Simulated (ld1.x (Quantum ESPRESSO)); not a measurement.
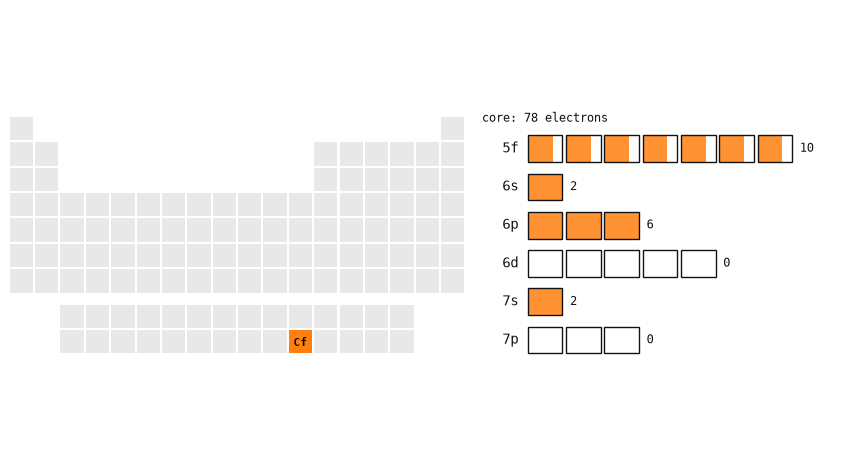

Left, the place of californium in the periodic table; right, the valence shells of the reference configuration: a box for each of the 2l + 1 orbitals, shaded by the share of the shell that is filled, with the electron count at the right.

## Pseudopotential generation: Cf (part 1 of 2)

- system: californium (Cf, Z = 98), core [Xe] 4f14 5d10, reference valence 5f10 6s2 6p6 6d0 7s2 7p0, valence charge 20.
- method: PAW potential, PBE, scalar-relativistic, made with ld1.x (Quantum ESPRESSO) 7.5

The input:
```
 &input
   title='Cf', zed=98., rel=1, dft='PBE', iswitch=3,
   config='[Rn] 5f10 6d0 7s2 7p0',
   nld=4, rlderiv=3.25, eminld=-6.0, emaxld=5.0, deld=0.02
 /
 &inputp
   pseudotype=3, lpaw=.true., tm=.true., lloc=-1, rcloc=1.00,
   nlcc=.true., new_core_ps=.true.,
   which_augfun='PSQ', rmatch_augfun_nc=.true.,
   file_pseudopw='Cf.UPF', file_wfcaegen='ae.wfc', file_wfcncgen='nc.wfc', file_beta='beta', file_chi='chi', file_wfcusgen='us.wfc'
 /
8
6S  1  0   2.00   0.00  2.30  2.60  0.0
7S  2  0   2.00   0.00  2.30  2.60  0.0
6P  2  1   6.00   0.00  2.70  3.00  0.0
7P  3  1   0.00   0.00  2.70  3.00  0.0
6D  3  2   0.00   0.00  2.15  3.00  0.0
6D  3  2   0.00   3.25  2.15  3.00  0.0
5F  4  3  10.00   0.00  1.15  1.20  0.0
5F  4  3   0.00   2.05  1.15  1.20  0.0
 &test
   configts(1)='5f10 6s2 6p6 6d0 7s2 7p0'
 /
```

Input of the test run:
```
 &input
   title='Cf', zed=98., rel=1, dft='PBE', iswitch=2,
   config='[Rn] 5f10 6d0 7s2 7p0'
 /
 &test
   file_pseudo='Cf.UPF', nconf=8,
   configts(1)='5f10 6s2 6p6 6d0 7s2 7p0',
   configts(2)='5f10 6s2 6p6 6d0 7s1 7p0',
   configts(3)='5f10 6s2 6p6 6d0 7s0 7p0',
   configts(4)='5f9 6s2 6p6 6d0 7s0 7p0',
   configts(5)='5f10 6s2 6p6 6d0.5 7s1.5 7p0',
   configts(6)='5f10 6s2 6p6 6d0 7s0 7p1',
   configts(7)='5f10 6s1 6p6 6d0 7s2 7p0',
   configts(8)='5f9 6s2 6p6 6d1 7s1 7p0'
 /
```

Hardware: 1 CPU thread, shared host.

Run as:
```bash
ld1.x < Cf.in > Cf.out
```

The program's output:
```
     Program LD1 v.7.5
     --------------------------- All-electron run ----------------------------

     Cf
     scalar relativistic calculation

     atomic number is 98.00
     dft =PBE   lsd =0 sic =0 latt =0  beta=0.20 tr2=1.0E-14
     Exchange-correlation= PBE
                           (   1   4   3   4   0   0   0)
     mesh =1297 r(mesh) = 100.99111 a.u. xmin = -7.00 dx = 0.01250
     1 Ry =  13.60569312 eV, c = 137.03599908

     n l     nl                  e(Ry)          e(Ha)          e(eV)
     1 0     1S 1( 2.00)     -9983.7751     -4991.8875   -135836.1797
     2 0     2S 1( 2.00)     -1913.2494      -956.6247    -26031.0837
     2 1     2P 1( 6.00)     -1548.3192      -774.1596    -21065.9566
     3 0     3S 1( 2.00)      -492.6083      -246.3042     -6702.2776
     3 1     3P 1( 6.00)      -392.9127      -196.4563     -5345.8495
     4 0     4S 1( 2.00)      -129.9930       -64.9965     -1768.6454
     4 1     4P 1( 6.00)       -97.5570       -48.7785     -1327.3308
     3 2     3D 1(10.00)      -315.4545      -157.7273     -4291.9776
     5 0     5S 1( 2.00)       -29.5817       -14.7909      -402.4798
     5 1     5P 1( 6.00)       -19.2710        -9.6355      -262.1952
     4 2     4D 1(10.00)       -68.0646       -34.0323      -926.0661
     6 0     6S 1( 2.00)        -4.1377        -2.0688       -56.2961
     5 2     5D 1(10.00)        -9.2930        -4.6465      -126.4372
     4 3     4F 1(14.00)       -37.8599       -18.9299      -515.1096
     6 1     6P 1( 6.00)        -1.7742        -0.8871       -24.1397
     5 3     5F 1(10.00)        -0.2987        -0.1494        -4.0646
     6 2     6D 1( 0.00)        -0.0558        -0.0279        -0.7596
     7 0     7S 1( 2.00)        -0.2919        -0.1460        -3.9718
     7 1     7P 1( 0.00)        -0.0640        -0.0320        -0.8711

     final scf error:  7.7E-15 reached in  29 iterations

     Etot =  -65891.492463 Ry,  -32945.746231 Ha, -896499.425866 eV

     Ekin =   80038.556483 Ry,   40019.278241 Ha, 1088980.037511 eV
     Encl = -169161.545875 Ry,  -84580.772937 Ha,-2301560.081382 eV
     Eh   =   24292.088846 Ry,   12146.044423 Ha,  330510.706152 eV
     Exc  =   -1060.591917 Ry,    -530.295958 Ha,  -14430.088148 eV

     normalization and overlap integrals

     s(1S/1S) =  1.000000  <r> =   0.0124  <r2> =    0.0002  r(max) =   0.0072
     s(2S/2S) =  1.000000  <r> =   0.0519  <r2> =    0.0032  r(max) =   0.0435
     s(2P/2P) =  1.000000  <r> =   0.0494  <r2> =    0.0030  r(max) =   0.0379
     s(3S/3S) =  1.000000  <r> =   0.1341  <r2> =    0.0206  r(max) =   0.1243
     s(3P/3P) =  1.000000  <r> =   0.1401  <r2> =    0.0228  r(max) =   0.1291
     s(4S/4S) =  1.000000  <r> =   0.2886  <r2> =    0.0939  r(max) =   0.2767
     s(4P/4P) =  1.000000  <r> =   0.3140  <r2> =    0.1119  r(max) =   0.2982
     s(3D/3D) =  1.000000  <r> =   0.1278  <r2> =    0.0191  r(max) =   0.1057
     s(5S/5S) =  1.000000  <r> =   0.5887  <r2> =    0.3873  r(max) =   0.5641
     s(5P/5P) =  1.000000  <r> =   0.6671  <r2> =    0.4993  r(max) =   0.6313
     s(4D/4D) =  1.000000  <r> =   0.3247  <r2> =    0.1211  r(max) =   0.3020
     s(6S/6S) =  1.000000  <r> =   1.3011  <r2> =    1.8937  r(max) =   1.1794
     s(5D/5D) =  1.000000  <r> =   0.7732  <r2> =    0.6788  r(max) =   0.7065
     s(4F/4F) =  1.000000  <r> =   0.3156  <r2> =    0.1159  r(max) =   0.2567
     s(6P/6P) =  1.000000  <r> =   1.6599  <r2> =    3.1175  r(max) =   1.4406
     s(5F/5F) =  1.000000  <r> =   1.2030  <r2> =    1.8385  r(max) =   0.8737
     s(6D/6D) =  1.000000  <r> =   4.0011  <r2> =   20.7498  r(max) =   2.4352
     s(7S/7S) =  1.000000  <r> =   3.9391  <r2> =   17.6986  r(max) =   3.2872
     s(7P/7P) =  1.000000  <r> =   6.4068  <r2> =   47.6895  r(max) =   5.0913

     ------------------------ End of All-electron run ------------------------

     --------------------- Generating PAW atomic setup --------------------

      Generating local potential from pseudized AE potential:
      Matching radius rcloc =   1.0000

      Local pseudo, rcloc= 0.990 Estimated cut-off energy=    25.65 Ry

      Computing core charge for nlcc:

       r > 0.87 : true rho core
      Core charge pseudized with two Bessel functions
      Integrated core pseudo-charge :  31.17
      Wfc-us  6S rcutus= 2.625  Estimated cut-off energy=     8.55 Ry
      Wfc-us  7S rcutus= 2.625  Estimated cut-off energy=    17.29 Ry
      Wfc-us  6P rcutus= 2.974  Estimated cut-off energy=     9.89 Ry
      Wfc-us  7P rcutus= 2.974  Estimated cut-off energy=    18.45 Ry
      Wfc-us  6D rcutus= 2.974  Estimated cut-off energy=    12.68 Ry
      Wfc-us  6D rcutus= 2.974  Estimated cut-off energy=    12.26 Ry
      Wfc-us  5F rcutus= 1.209  Estimated cut-off energy=   106.99 Ry
      Wfc-us  5F rcutus= 1.209  Estimated cut-off energy=   118.71 Ry

     Required augmentation: PSQ   radius:    3.000000
      Problem with multipole  6  2:  6  2 l3=  4     -0.0000169

     Q pseudized with Bessel functions
     Expected ecutrho=     453.7583 due to l1=  3   l2=  3

     Estimated PAW energy =-1274.575505 Ryd

     The PAW screened D coefficients
     9.77203    14.04328     0.00000     0.00000     0.00000     0.00000
     0.00000     0.00000
    14.04328    15.81874     0.00000     0.00000     0.00000     0.00000
     0.00000     0.00000
     0.00000     0.00000     0.82257     2.05995     0.00000     0.00000
     0.00000     0.00000
     0.00000     0.00000     2.05995     1.93282     0.00000     0.00000
     0.00000     0.00000
     0.00000     0.00000     0.00000     0.00000     0.18638     0.19547
     0.00000     0.00000
     0.00000     0.00000     0.00000     0.00000     0.19547     0.55337
     0.00000     0.00000
     0.00000     0.00000     0.00000     0.00000     0.00000     0.00000
    -0.25984    -0.10732
     0.00000     0.00000     0.00000     0.00000     0.00000     0.00000
    -0.10732     0.00339

     The PAW descreened D coefficients (US)
    12.60419     4.31921     0.00000     0.00000     0.00000     0.00000
     0.00000     0.00000
     4.31921   -11.15500     0.00000     0.00000     0.00000     0.00000
     0.00000     0.00000
     0.00000     0.00000     6.82739    -0.34926     0.00000     0.00000
     0.00000     0.00000
     0.00000     0.00000    -0.34926    -2.83810     0.00000     0.00000
     0.00000     0.00000
     0.00000     0.00000     0.00000     0.00000    -0.53432    -0.07649
     0.00000     0.00000
     0.00000     0.00000     0.00000     0.00000    -0.07649    14.39058
     0.00000     0.00000
     0.00000     0.00000     0.00000     0.00000     0.00000     0.00000
     8.17589     5.83125
     0.00000     0.00000     0.00000     0.00000     0.00000     0.00000
     5.83125     4.34150

     ------------------- End of pseudopotential generation -------------------

     --------------------------- All-electron run ----------------------------

     Cf
     scalar relativistic calculation

     atomic number is 98.00
     dft = SLA  PW   PBX  PBC   lsd =0 sic =0 latt =0  beta=0.20 tr2=1.0E-14
     Exchange-correlation=  SLA  PW   PBX  PBC
                           (   1   4   3   4   0   0   0)
     mesh =1297 r(mesh) = 100.99111 a.u. xmin = -7.00 dx = 0.01250
     1 Ry =  13.60569312 eV, c = 137.03599908

     n l     nl                  e(Ry)          e(Ha)          e(eV)
     1 0     1S 1( 2.00)     -9983.7751     -4991.8875   -135836.1797
     2 0     2S 1( 2.00)     -1913.2494      -956.6247    -26031.0837
     2 1     2P 1( 6.00)     -1548.3192      -774.1596    -21065.9566
     3 0     3S 1( 2.00)      -492.6083      -246.3042     -6702.2776
     3 1     3P 1( 6.00)      -392.9127      -196.4563     -5345.8495
     4 0     4S 1( 2.00)      -129.9930       -64.9965     -1768.6454
     4 1     4P 1( 6.00)       -97.5570       -48.7785     -1327.3308
     3 2     3D 1(10.00)      -315.4545      -157.7273     -4291.9776
     5 0     5S 1( 2.00)       -29.5817       -14.7909      -402.4798
     5 1     5P 1( 6.00)       -19.2710        -9.6355      -262.1952
     4 2     4D 1(10.00)       -68.0646       -34.0323      -926.0661
     6 0     6S 1( 2.00)        -4.1377        -2.0688       -56.2961
     5 2     5D 1(10.00)        -9.2930        -4.6465      -126.4372
     4 3     4F 1(14.00)       -37.8599       -18.9299      -515.1096
     6 1     6P 1( 6.00)        -1.7742        -0.8871       -24.1397
     5 3     5F 1(10.00)        -0.2987        -0.1494        -4.0646
     6 2     6D 1( 0.00)        -0.0558        -0.0279        -0.7596
     7 0     7S 1( 2.00)        -0.2919        -0.1460        -3.9718
     7 1     7P 1( 0.00)        -0.0640        -0.0320        -0.8711

     final scf error:  7.7E-15 reached in  29 iterations

     Etot =  -65891.492463 Ry,  -32945.746231 Ha, -896499.425866 eV

     Ekin =   80038.556483 Ry,   40019.278241 Ha, 1088980.037511 eV
     Encl = -169161.545875 Ry,  -84580.772937 Ha,-2301560.081382 eV
     Eh   =   24292.088846 Ry,   12146.044423 Ha,  330510.706152 eV
     Exc  =   -1060.591917 Ry,    -530.295958 Ha,  -14430.088148 eV

     normalization and overlap integrals

     s(1S/1S) =  1.000000  <r> =   0.0124  <r2> =    0.0002  r(max) =   0.0072
     s(2S/2S) =  1.000000  <r> =   0.0519  <r2> =    0.0032  r(max) =   0.0435
     s(2P/2P) =  1.000000  <r> =   0.0494  <r2> =    0.0030  r(max) =   0.0379
     s(3S/3S) =  1.000000  <r> =   0.1341  <r2> =    0.0206  r(max) =   0.1243
     s(3P/3P) =  1.000000  <r> =   0.1401  <r2> =    0.0228  r(max) =   0.1291
     s(4S/4S) =  1.000000  <r> =   0.2886  <r2> =    0.0939  r(max) =   0.2767
     s(4P/4P) =  1.000000  <r> =   0.3140  <r2> =    0.1119  r(max) =   0.2982
     s(3D/3D) =  1.000000  <r> =   0.1278  <r2> =    0.0191  r(max) =   0.1057
     s(5S/5S) =  1.000000  <r> =   0.5887  <r2> =    0.3873  r(max) =   0.5641
     s(5P/5P) =  1.000000  <r> =   0.6671  <r2> =    0.4993  r(max) =   0.6313
     s(4D/4D) =  1.000000  <r> =   0.3247  <r2> =    0.1211  r(max) =   0.3020
     s(6S/6S) =  1.000000  <r> =   1.3011  <r2> =    1.8937  r(max) =   1.1794
     s(5D/5D) =  1.000000  <r> =   0.7732  <r2> =    0.6788  r(max) =   0.7065
     s(4F/4F) =  1.000000  <r> =   0.3156  <r2> =    0.1159  r(max) =   0.2567
     s(6P/6P) =  1.000000  <r> =   1.6599  <r2> =    3.1175  r(max) =   1.4406
     s(5F/5F) =  1.000000  <r> =   1.2030  <r2> =    1.8385  r(max) =   0.8737
     s(6D/6D) =  1.000000  <r> =   4.0011  <r2> =   20.7498  r(max) =   2.4352
     s(7S/7S) =  1.000000  <r> =   3.9391  <r2> =   17.6986  r(max) =   3.2872
     s(7P/7P) =  1.000000  <r> =   6.4068  <r2> =   47.6895  r(max) =   5.0913

     ------------------------ End of All-electron run ------------------------

     Computing logarithmic derivative in   3.26677
     Computing logarithmic derivative in   3.26677
     Computing the partial wave expansion
     R is outside the sphere for l=    0 j= 0.00
     R is outside the sphere for l=    0 j= 0.00
     R is outside the sphere for l=    1 j= 0.00
     R is outside the sphere for l=    1 j= 0.00
     R is outside the sphere for l=    2 j= 0.00
     R is outside the sphere for l=    2 j= 0.00
     R is outside the sphere for l=    3 j= 0.00
     R is outside the sphere for l=    3 j= 0.00

     ---------------------- Testing the pseudopotential ----------------------

     Cf
     scalar relativistic calculation

     atomic number is 98.00   valence charge is 20.00
     dft = SLA  PW   PBX  PBC   lsd =0 sic =0 latt =0  beta=0.20 tr2=1.0E-14
     mesh =1297 r(mesh) = 100.99111 xmin = -7.00 dx = 0.01250

     n l     nl             e AE (Ry)        e PS (Ry)    De AE-PS (Ry)
     4 3     5F   1(10.00)       -0.29874       -0.29870       -0.00004
     1 0     6S   1( 2.00)       -4.13769       -4.13766       -0.00002
     2 1     6P   1( 6.00)       -1.77423       -1.77421       -0.00002
     3 2     6D   1( 0.00)       -0.05583       -0.05583       -0.00001
     2 0     7S   1( 2.00)       -0.29192       -0.29192        0.00000
     3 1     7P   1( 0.00)       -0.06403       -0.06403       -0.00000

     eps = 3.7E-17  iter = 13

     Etot =  -65891.492463 Ry,  -32945.746231 Ha, -896499.425866 eV
     Etotps = -1274.575366 Ry,    -637.287683 Ha,  -17341.481296 eV

     Ekin =     511.770070 Ry,     255.885035 Ha,    6962.986528 eV
     Encl =    -963.196750 Ry,    -481.598375 Ha,  -13104.959399 eV
     Ehrt =     237.443383 Ry,     118.721692 Ha,    3230.581808 eV
     Ecxc =   -1060.592070 Ry,    -530.296035 Ha,  -14430.090233 eV
     (Ecc =    -109.191677 Ry,     -54.595838 Ha,   -1485.628447 eV)

     ---------------------- End of pseudopotential test ----------------------
```

Output of the test run (extracts):
```
     ---------------------- Testing the pseudopotential ----------------------

     Cf
     scalar relativistic calculation

     atomic number is 98.00   valence charge is 20.00
     dft =SLA  PW   PBX  PBC   lsd =0 sic =0 latt =0  beta=0.20 tr2=1.0E-14
     mesh =1297 r(mesh) = 100.99111 xmin = -7.00 dx = 0.01250

     n l     nl             e AE (Ry)        e PS (Ry)    De AE-PS (Ry)
     4 3     5F   1(10.00)       -0.29874       -0.29870       -0.00004
     1 0     6S   1( 2.00)       -4.13769       -4.13766       -0.00002
     2 1     6P   1( 6.00)       -1.77423       -1.77421       -0.00002
     3 2     6D   1( 0.00)       -0.05583       -0.05583       -0.00001
     2 0     7S   1( 2.00)       -0.29192       -0.29192        0.00000
     3 1     7P   1( 0.00)       -0.06403       -0.06403       -0.00000

     eps = 3.7E-17  iter = 13

     Etot =  -65891.492463 Ry,  -32945.746231 Ha, -896499.425865 eV
     Etotps = -1274.575366 Ry,    -637.287683 Ha,  -17341.481296 eV

     Ekin =     511.770070 Ry,     255.885035 Ha,    6962.986528 eV
     Encl =    -963.196750 Ry,    -481.598375 Ha,  -13104.959399 eV
     Ehrt =     237.443383 Ry,     118.721692 Ha,    3230.581808 eV
     Ecxc =   -1060.592070 Ry,    -530.296035 Ha,  -14430.090233 eV
     (Ecc =    -109.191677 Ry,     -54.595838 Ha,   -1485.628447 eV)

     ---------------------- End of pseudopotential test ----------------------
```

(Continued in part 2.) Outcome of the run: generated, but the overlap operator is not positive, so unusable.

Run time: the run behind this took 2 s of wall time on one thread (processor not recorded).
